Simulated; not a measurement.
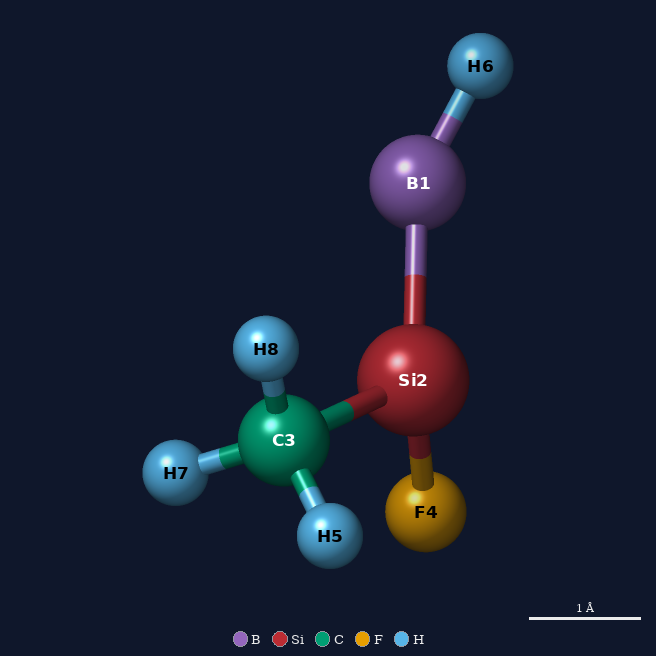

Atoms carry their numbers in the input. The geometry was computed by an optimisation with PBE-D4/def2-SVP. No frequency run is at hand to confirm it as a minimum.

List the bonds and their lengths.

```tsv
bond	length (Å)
B1–Si2	1.882
B1–H6	1.206
Si2–C3	1.879
Si2–F4	1.650
C3–H5	1.109
C3–H7	1.109
C3–H8	1.109
```

Timing: the run behind this (8 atoms in its input) took 17 s (wall time) on 2 threads of Arm Neoverse V2. The host was shared with other jobs. The program was a development build.
